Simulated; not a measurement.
C2H6NaSi (charge +1)

Input file:

```
crystal:
  periodic: [false, false, false]
  atoms:
    - {symbol: C, position_ang: [0.913475, -2.249681, 0.108256]}
    - {symbol: C, position_ang: [2.081305, -2.598736, -0.456468]}
    - {symbol: Na, position_ang: [0.914953, 0.088922, -1.228368]}
    - {symbol: Si, position_ang: [0.760327, -1.157561, 1.641713]}
    - {symbol: H, position_ang: [0.003126, -2.683711, -0.309428]}
    - {symbol: H, position_ang: [2.131523, -3.271858, -1.307997]}
    - {symbol: H, position_ang: [3.037099, -2.267143, -0.056807]}
    - {symbol: H, position_ang: [0.403478, 0.208594, 1.100864]}
    - {symbol: H, position_ang: [-0.339409, -1.590621, 2.521955]}
    - {symbol: H, position_ang: [2.074387, -1.033279, 2.304533]}
basis:
  gaussian:
    orbitals: def2-TZVPD
total_charge: 1
hamiltonian:
  xc: {name: PBE0}
output:
  forces: true
  orbitals: {seedname: orbitals}
```

Command:

```sh
dft run input.yaml --threads 2 --pin off --max-ram 4350MiB --events-out events.jsonl --progress --plain --runs-dir runs
```

Geometry: B3LYP-D3(BJ)/6-311G**.

Method: isolated molecule in a Gaussian basis; Kohn-Sham density functional theory, functional PBE0.

**Predict the electron density and electron localisation function between the atoms.**

C–C (1.34 Å): ρ at the midpoint is about 2.3 e/Å³; the ELF peaks at about 0.95 between the atoms; a short, multiple covalent bond.
C–Si (1.89 Å): ρ at the midpoint is about 0.93 e/Å³; the ELF peaks at about 0.95 between the atoms (a covalent bond).
C–H (1.09 Å): ρ at the midpoint is about 2.1 e/Å³; the ELF climbs to about 1 towards the hydrogen, as it does in any bond to H: a covalent bond by its length.

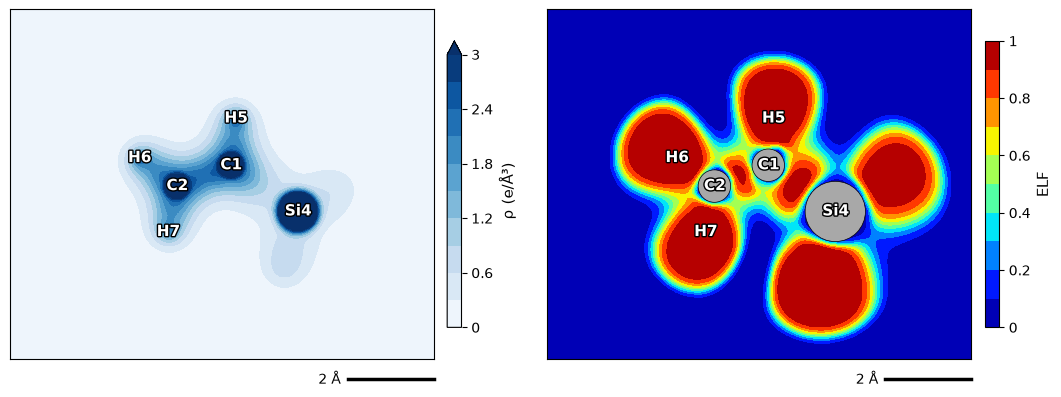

Computed electron density and electron localisation function on the plane of atoms Si4, C1 and H5, in this order. Grey discs cover the atomic cores in the ELF map. 

Timing: the run behind this (10 atoms in its input) took 7.5 s of wall time on 2 threads of Intel Xeon at 2.7 GHz. The host was shared, so the time is rough. The program was a development build.
